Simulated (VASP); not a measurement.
# ZnSe (F-43m): a series in uniaxial stress along [111]

How do the elastic response and the band edges of ZnSe follow uniaxial stress along [111]?

Calculated with VASP 6.6.1; LDA; plane waves and PAW (Zn, Se), in the first sound run; inputs show where later runs differ.

## Step 1: The starting structure

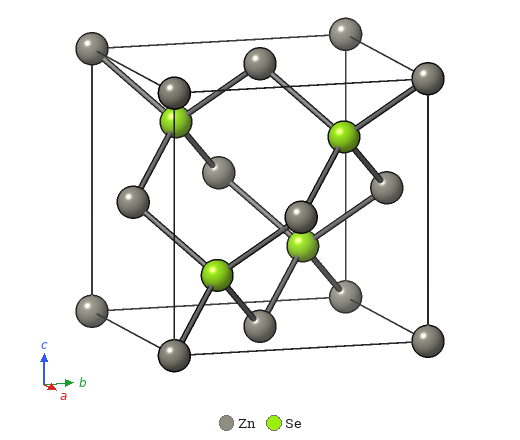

The starting structure, seen slightly off an axis (zinc grey, selenium green). This picture shows the conventional cell, with its axes. Bonds to atoms that aren't drawn are left out. Some periodic images of atoms are drawn too.

## Step 2: Relax the crystal, LDA

The series starts from the cell that this level prefers, so that zero strain is near zero stress.

This step took 2 runs in a row; the last is shown.

Level: LDA; plane waves and PAW (Zn, Se).

INCAR

```
SYSTEM = ZnSe
PREC = Accurate
ENCUT = 450
EDIFF = 1E-07
NELM = 120
ISMEAR = 0
SIGMA = 0.02
LREAL = .FALSE.
ALGO = Normal
GGA = CA
NBANDS = 15
LASPH = .TRUE.
LORBIT = 11
LWAVE = .FALSE.
LCHARG = .FALSE.
KPAR = 12
IBRION = 2
NSW = 40
ISIF = 3
EDIFFG = -0.005
POTIM = 0.4
```

POSCAR

```
ZnSe
1.0
    0.0000000000      2.7878715487      2.7878715487
    2.7878715487      0.0000000000      2.7878715487
    2.7878715487      2.7878715487      0.0000000000
Zn Se
1 1
Direct
    0.0000000000      0.0000000000      0.0000000000
    0.2500000000      0.2500000000      0.2500000000
```

KPOINTS

```
Automatic mesh
0
Gamma
9 9 9
0 0 0
```

PAW data sets: Zn and Se (LDA family, release 64).

On the command line:

```sh
mpirun -np 12 vasp_std
```

Log:

```text
[banner, memory and clock lines left out]
running   12 mpi-ranks, on    1 nodes
[...]
|                                                                             |
|           W    W    AA    RRRRR   N    N  II  N    N   GGGG   !!!           |
|           W    W   A  A   R    R  NN   N  II  NN   N  G    G  !!!           |
|           W    W  A    A  R    R  N N  N  II  N N  N  G       !!!           |
|           W WW W  AAAAAA  RRRRR   N  N N  II  N  N N  G  GGG   !            |
|           WW  WW  A    A  R   R   N   NN  II  N   NN  G    G                |
|           W    W  A    A  R    R  N    N  II  N    N   GGGG   !!!           |
|                                                                             |
|     For optimal performance we recommend to set                             |
|       NCORE = 2 up to number-of-cores-per-socket                            |
|     NCORE specifies how many cores store one orbital (NPAR=cpu/NCORE).      |
|     This setting can greatly improve the performance of VASP for DFT.       |
[...]
DAV:  11    -0.737219246221E+01    0.73456E-05   -0.15887E-05  1582   0.644E-02    0.445E-03
DAV:  12    -0.737219250259E+01   -0.40382E-07   -0.25748E-06  1246   0.119E-02    0.120E-03
DAV:  13    -0.737219252543E+01   -0.22841E-07   -0.85887E-08   826   0.260E-03
   1 F= -.73721925E+01 E0= -.73721925E+01  d E =-.737219E+01
[...]
N       E                     dE             d eps       ncg     rms          rms(c)
DAV:   1    -0.737226729206E+01   -0.74789E-04   -0.82086E-04  1295   0.589E-01    0.600E-02
DAV:   2    -0.737220458422E+01    0.62708E-04   -0.19879E-04  1302   0.390E-01    0.219E-02
DAV:   3    -0.737219692446E+01    0.76598E-05   -0.70831E-06  1177   0.297E-02    0.106E-02
DAV:   4    -0.737219484673E+01    0.20777E-05   -0.12279E-06  1344   0.156E-02    0.400E-03
DAV:   5    -0.737219458860E+01    0.25813E-06   -0.22738E-07   846   0.860E-03    0.361E-04
DAV:   6    -0.737219459501E+01   -0.64101E-08   -0.95845E-08   634   0.347E-03
   2 F= -.73721946E+01 E0= -.73721946E+01  d E =-.206959E-05
 trial-energy change:   -0.000002  1 .order   -0.000003   -0.000006    0.000000
 step:   0.8166(harm=  0.9417)  dis= 0.00000  next Energy=    -7.372195 (dE=-0.211E-05)
 reached required accuracy - stopping structural energy minimisation
```

The job ended after 3.6 s (12 MPI ranks of Intel Xeon 6975P-C (Granite Rapids), shared host; peak memory 1.8 GiB).

The logs omit lines about the potential files and the build; timing stands in the text.

OUTCAR, selected parts (step 2):

```text
  Total        0.0006529      0.0006529      0.0006529      0.0000000     -0.0000000     -0.0000000
  in kB        0.0241522      0.0241522      0.0241522      0.0000000     -0.0000000     -0.0000000
  external PRESSURE =       0.0241522 kB  Pullay stress =       0.0000000 kB

 POSITION                                       TOTAL-FORCE (eV/Angst)
 -----------------------------------------------------------------------------------
      0.00000      2.78730      2.78730         0.000000      0.000000      0.000000
      1.39365      1.39365      1.39365        -0.000000     -0.000000     -0.000000
 -----------------------------------------------------------------------------------
    total drift:                                0.000001      0.000001      0.000001

  FREE ENERGIE OF THE ION-ELECTRON SYSTEM (eV)
  ---------------------------------------------------
  free  energy   TOTEN  =        -7.3721945950 eV

  energy  without entropy=       -7.3721945950  energy(sigma->0) =       -7.37219460

 reached required accuracy - stopping structural energy minimisation

[... 3 further parts left out ...]
[key lines of the parts left out:]
E-fermi :   2.0449
```

Numbers from this step:

* energy(sigma→0) of the program: -7.3722 eV
* stress, compression positive: 0.00 along [111], 0.00 across it (mean), GPa
* volume: 43.309 Å³
* ionic steps: 2

## Step 3: Strain across the axis, LDA

One member in full: the axis is strained by 0.5 %, and the two directions across it are strained alike until their mean stress is under 0.012 GPa or five steps are spent.

This step took 3 runs, each at a new trial strain with the atoms of the one before; the last is shown.

Level: LDA; plane waves and PAW (Zn, Se); cell typed or built by script.

Edit INCAR of step 2 so:

```diff
@@ -15,7 +15,7 @@
 LCHARG = .FALSE.
-KPAR = 12
-IBRION = 2
-NSW = 40
-ISIF = 3
-EDIFFG = -0.005
-POTIM = 0.4
+KPAR = 3
+IBRION = 1
+NSW = 25
+ISIF = 2
+EDIFFG = -0.004
+POTIM = 0.3
```

POSCAR

```
ZnSe
1.0
    0.0115164230      2.7954822980      2.7954822980
    2.7954822980      0.0115164230      2.7954822980
    2.7954822980      2.7954822980      0.0115164230
Zn Se
1 1
Direct
    0.0003670800      0.0003670800      0.0003670800
    0.2496329200      0.2496329200      0.2496329200
```

KPOINTS is that of step 2.

On the command line:

```sh
mpirun -np 3 vasp_std
```

Log:

```text
[banner, memory and clock lines left out]
running    3 mpi-ranks, on    1 nodes
[...]
LDA part: xc-table for (Slater(with rela. corr.)+CA(PZ))
 , standard interpolation
 POSCAR, INCAR and KPOINTS ok, starting setup
[...]
entering main loop
       N       E                     dE             d eps       ncg     rms          rms(c)
DAV:   1     0.809151118952E+02    0.80915E+02   -0.82004E+03  2558   0.126E+03
DAV:   2    -0.262128138901E+01   -0.83536E+02   -0.79081E+02  2816   0.246E+02
DAV:   3    -0.764205713894E+01   -0.50208E+01   -0.50007E+01  3180   0.616E+01
DAV:   4    -0.768280929017E+01   -0.40752E-01   -0.40747E-01  2984   0.587E+00
[...]
DAV:  11    -0.737187390211E+01    0.72546E-05   -0.15648E-05  3881   0.638E-02    0.440E-03
DAV:  12    -0.737187394936E+01   -0.47252E-07   -0.25668E-06  3019   0.119E-02    0.120E-03
DAV:  13    -0.737187397205E+01   -0.22694E-07   -0.85697E-08  2087   0.272E-03
   1 F= -.73718740E+01 E0= -.73718740E+01  d E =-.737187E+01
 BRION: g(F)=  0.552E-08 g(S)=  0.000E+00
 reached required accuracy - stopping structural energy minimisation
```

The job ended after 8.2 s (3 MPI ranks; peak memory 0.45 GiB).

OUTCAR, selected parts (step 3):

```text
  Total       -0.0492485     -0.0492485     -0.0492485     -0.0480405     -0.0480405     -0.0480405
  in kB       -1.8171700     -1.8171700     -1.8171700     -1.7725961     -1.7725961     -1.7725961
  external PRESSURE =      -1.8171700 kB  Pullay stress =       0.0000000 kB

 POSITION                                       TOTAL-FORCE (eV/Angst)
 -----------------------------------------------------------------------------------
      0.00206      0.00206      0.00206         0.000178      0.000178      0.000178
      1.39856      1.39856      1.39856        -0.000178     -0.000178     -0.000178
 -----------------------------------------------------------------------------------
    total drift:                               -0.000201     -0.000201     -0.000201

  FREE ENERGIE OF THE ION-ELECTRON SYSTEM (eV)
  ---------------------------------------------------
  free  energy   TOTEN  =        -7.3718739721 eV

  energy  without entropy=       -7.3718739721  energy(sigma->0) =       -7.37187397

[... 1 part as in an earlier step ...]

[... 3 further parts left out ...]
[key lines of the parts left out:]
E-fermi :   2.0257
```

Read from the output:

- energy(sigma→0) of the program: -7.3719 eV
- stress, compression positive: -0.54 along [111], 0.00 across it (mean), GPa
- ionic steps: 1

## Step 4: Band edges, TB-mBJ with spin-orbit coupling

Short lines in KPOINTS_OPT sample the zone centre along and across the axis, for masses, and the other valleys.

Level: TB-mBJ, spin-orbit coupling; plane waves and PAW (Zn, Se); cell typed or built by script.

INCAR

```
SYSTEM = ZnSe
PREC = Accurate
ENCUT = 450
EDIFF = 1E-06
NELM = 150
ISMEAR = 0
SIGMA = 0.02
LREAL = .FALSE.
ALGO = Normal
METAGGA = MBJ
LASPH = .TRUE.
LNONCOLLINEAR = .TRUE.
MAGMOM = 0 0 0 0 0 0
NBANDS = 28
GGA_COMPAT = .FALSE.
LSORBIT = .TRUE.
LWAVE = .FALSE.
LCHARG = .FALSE.
KPAR = 3
```

POSCAR is that of step 3.

KPOINTS

```
Automatic mesh
0
Gamma
7 7 7
0 0 0
```

KPOINTS_OPT

```
Line mode
6
Line-mode
Reciprocal
  0.00000000   0.00000000   0.00000000
  0.02574008   0.02574008   0.02574008

  0.00000000   0.00000000   0.00000000
 -0.01566531   0.01566531   0.00000000

  0.31000000   0.31000000   0.00000000
  0.50000000   0.50000000   0.00000000

  0.00000000   0.31000000   0.31000000
  0.00000000   0.50000000   0.50000000

  0.45000000   0.45000000   0.45000000
  0.50000000   0.50000000   0.50000000

  0.45000000   0.00000000   0.00000000
  0.50000000   0.00000000   0.00000000

  0.42500000   0.42500000   0.00000000
  0.42509164   0.44724574   0.02224574

  0.50000000   0.50000000   0.50000000
  0.48433469   0.51566531   0.50000000
```

On the command line:

```sh
mpirun -np 3 vasp_ncl
```

Log:

```text
[banner, memory and clock lines left out]
running    3 mpi-ranks, on    1 nodes
[...]
|                                                                             |
|               ----> ADVICE to this user running VASP <----                  |
|                                                                             |
|     You enforced a specific xc type in the INCAR file but a different       |
|     [... a line on the potential file left out ...]
|     I HOPE YOU KNOW WHAT YOU ARE DOING!                                     |
|                                                                             |

 LDA part: xc-table for (None), standard interpolation
 POSCAR, INCAR and KPOINTS ok, starting setup
[...]
entering main loop
       N       E                     dE             d eps       ncg     rms          rms(c)
DAV:   1     0.719463962190E+02    0.71946E+02   -0.75646E+03  4704   0.134E+03
DAV:   2    -0.358419245906E+02   -0.10779E+03   -0.10235E+03  4780   0.300E+02
DAV:   3    -0.464420315598E+02   -0.10600E+02   -0.10475E+02  5620   0.976E+01
DAV:   4    -0.466572150112E+02   -0.21518E+00   -0.21480E+00  5264   0.138E+01
[...]
DAV:  42    -0.441436020772E+02    0.21468E-05   -0.57788E-12  2424   0.173E-05    0.157E-05
DAV:  43    -0.441436003576E+02    0.17196E-05    0.56450E-14  2408   0.912E-06    0.102E-05
DAV:  44    -0.441435997697E+02    0.58786E-06    0.13382E-12  2424   0.887E-06
   1 F= -.44143600E+02 E0= -.44143600E+02  d E =-.147326E-16  mag=     0.0000    -0.0000     0.0000
 Start KPOINTS_OPT (optional k-point list driver)
k-point batch [1-48\48]
       N       E                     dE             ncg
DAV:   1     0.348896332884E+04   -0.14690E+05     2688
DAV:   2    -0.183814528878E+04   -0.53271E+04     2716
DAV:   3    -0.237332236553E+04   -0.53518E+03     3260
DAV:   4    -0.238322774151E+04   -0.99054E+01     3116
DAV:   5    -0.238328080049E+04   -0.53059E-01     3180
DAV:   6    -0.238328135389E+04   -0.55340E-03     3108
DAV:   7    -0.238328136332E+04   -0.94284E-05     3116
DAV:   8    -0.238328136355E+04   -0.23557E-06     2328
```

The job ended after 3.5 min (3 MPI ranks; peak memory 1.2 GiB; 10 min of CPU time).

From OUTCAR (step 4):

```text
  LATTYP: Found a trigonal (rhomboedric) cell.
 ALAT       =     3.9534257530
 COS(alpha) =     0.5041153773

 Subroutine GETGRP returns: Found  6 space group operations
 (whereof  6 operations were pure point group operations)

The static configuration has the point symmetry C_3v.

 Found     84 irreducible k-points:

   k-points           NKPTS =     84   k-points in BZ     NKDIM =     84   number of bands    NBANDS=     28

   dimension x,y,z NGX =    28 NGY =   28 NGZ =   28
   dimension x,y,z NGXF=    56 NGYF=   56 NGZF=   56

   ENCUT  =  450.0 eV  33.07 Ry    5.75 a.u.   6.84  6.84  6.84*2*pi/ulx,y,z

   NELECT =      18.0000    total number of electrons

 E-fermi :   2.6974

 k-point     1 :       0.0000    0.0000    0.0000
  band No.  band energies     occupation
    ...
     14       2.2201      1.00000
     15       2.5653      1.00000
     16       2.5653      1.00000
     17       2.5907      1.00000
     18       2.5907      1.00000
     19       5.4148      0.00000
     20       5.4148      0.00000
     21       9.0217      0.00000
     22       9.0217      0.00000
     23       9.1471      0.00000
    ...

 k-point     2 :       0.1429    0.0000    0.0000
  band No.  band energies     occupation
    ...
     14       1.1690      1.00000
     15       2.1687      1.00000
     16       2.1724      1.00000
     17       2.3820      1.00000
     18       2.3941      1.00000
     19       6.2810      0.00000
     20       6.2817      0.00000
     21       9.1623      0.00000
     22       9.1666      0.00000
     23       9.3821      0.00000
    ...

  Total      -85.6509792    -85.6509792    -85.6509792     -0.0484832     -0.0484832     -0.0484832
  in kB    -3160.3465357  -3160.3465357  -3160.3465357     -1.7889331     -1.7889331     -1.7889331
  external PRESSURE =   -3160.3465357 kB  Pullay stress =       0.0000000 kB

 POSITION                                       TOTAL-FORCE (eV/Angst)
 -----------------------------------------------------------------------------------
      0.00206      0.00206      0.00206        -0.030461     -0.030461     -0.030461
      1.39856      1.39856      1.39856         0.030461      0.030461      0.030461
 -----------------------------------------------------------------------------------
    total drift:                               -0.063745     -0.063745     -0.063745

  FREE ENERGIE OF THE ION-ELECTRON SYSTEM (eV)
  ---------------------------------------------------
  free  energy   TOTEN  =       -44.1435997697 eV

  energy  without entropy=      -44.1435997697  energy(sigma->0) =      -44.14359977

 Spin-Orbit-Coupling matrix elements
 Ion:    1  E_soc:     -0.0079094
 Ion:    2  E_soc:     -0.0337703

[... 1 part as in an earlier step ...]

[... 7 further parts left out ...]
```

## Step 5: Band edges, r2SCAN with spin-orbit coupling

Short lines in KPOINTS_OPT sample the zone centre along and across the axis, for masses, and the other valleys.

Level: r2SCAN, spin-orbit coupling; plane waves and PAW (Zn, Se); cell typed or built by script.

Edit INCAR of step 4 so:

```diff
@@ -4,3 +4,3 @@
 EDIFF = 1E-06
-NELM = 150
+NELM = 100
 ISMEAR = 0
@@ -9,3 +9,3 @@
 ALGO = Normal
-METAGGA = MBJ
+METAGGA = R2SCAN
 LASPH = .TRUE.
```

POSCAR is that of step 4.

KPOINTS is that of step 4.

KPOINTS_OPT is that of step 4.

On the command line:

```sh
mpirun -np 3 vasp_ncl
```

Log:

```text
[banner, memory and clock lines left out]
running    3 mpi-ranks, on    1 nodes
[...]
[... a notice as in an earlier step ...]

 LDA part: xc-table for (None), standard interpolation
 POSCAR, INCAR and KPOINTS ok, starting setup
[...]
entering main loop
       N       E                     dE             d eps       ncg     rms          rms(c)
DAV:   1    -0.170895703243E+03   -0.17090E+03   -0.79255E+03  4704   0.140E+03
DAV:   2    -0.282719051588E+03   -0.11182E+03   -0.10632E+03  4784   0.317E+02
DAV:   3    -0.293928712188E+03   -0.11210E+02   -0.11085E+02  5656   0.101E+02
DAV:   4    -0.294143638355E+03   -0.21493E+00   -0.21457E+00  5252   0.143E+01
[...]
DAV:  14    -0.291381135326E+03   -0.16849E-05   -0.24863E-06  4840   0.151E-02    0.560E-03
DAV:  15    -0.291381133697E+03    0.16293E-05   -0.72812E-07  2480   0.247E-02    0.191E-03
DAV:  16    -0.291381132721E+03    0.97598E-06   -0.36224E-07  2436   0.118E-02
   1 F= -.29138113E+03 E0= -.29138113E+03  d E =-.273414E-26  mag=    -0.0000     0.0000     0.0000
 Start KPOINTS_OPT (optional k-point list driver)
k-point batch [1-48\48]
       N       E                     dE             ncg
DAV:   1     0.280494175429E+04   -0.15374E+05     2688
DAV:   2    -0.265800498959E+04   -0.54629E+04     2720
DAV:   3    -0.321738364924E+04   -0.55938E+03     3228
DAV:   4    -0.322838260244E+04   -0.10999E+02     3156
DAV:   5    -0.322843852084E+04   -0.55918E-01     3032
DAV:   6    -0.322843901246E+04   -0.49162E-03     3084
DAV:   7    -0.322843901848E+04   -0.60240E-05     2760
DAV:   8    -0.322843901865E+04   -0.16952E-06     2336
```

It took 4.8 min on 3 MPI ranks; peak memory 1.2 GiB.

Parts of OUTCAR (step 5):

```text
  Total        0.8479491      0.8479491      0.8479491     -0.0490687     -0.0490687     -0.0490687
  in kB       31.2875943     31.2875943     31.2875943     -1.8105351     -1.8105351     -1.8105351
  external PRESSURE =      31.2875943 kB  Pullay stress =       0.0000000 kB

 POSITION                                       TOTAL-FORCE (eV/Angst)
 -----------------------------------------------------------------------------------
      0.00206      0.00206      0.00206         0.002128      0.002128      0.002128
      1.39856      1.39856      1.39856        -0.002128     -0.002128     -0.002128
 -----------------------------------------------------------------------------------
    total drift:                               -0.000562     -0.000562     -0.000562

  FREE ENERGIE OF THE ION-ELECTRON SYSTEM (eV)
  ---------------------------------------------------
  free  energy   TOTEN  =      -291.3811327212 eV

  energy  without entropy=     -291.3811327212  energy(sigma->0) =     -291.38113272

[... 2 parts as in an earlier step ...]

[... 1 further part left out ...]
[key lines of the parts left out:]
E-fermi :   2.2000
```

This run gave:

| Property | Result |
| --- | --- |
| energy(sigma→0) of the program | -291.3811 eV |
| stress, compression positive | 2.77 along [111], 3.31 across it (mean), GPa |

The run ends at a pressure of 3.13 GPa, with forces up to 0.0037 eV/Å.

[end of part 1 of 2]

[Lines on the potential files, build, host, timing and source positions are cut from VASP's logs without a mark.]

[Logs are printed without paths, hosts, clocks, repeated set-up lines and the standing remarks that a program may print on its own settings, such as how far it seeks lower states.]

[Hosts, paths, dates, database ids (printed as entryN), source tags and the programs' standing remarks are cut or masked in the printed files.]

[In band tables of VASP the shares of atoms and orbitals are scaled to a sum of 1 inside the atoms' spheres.]
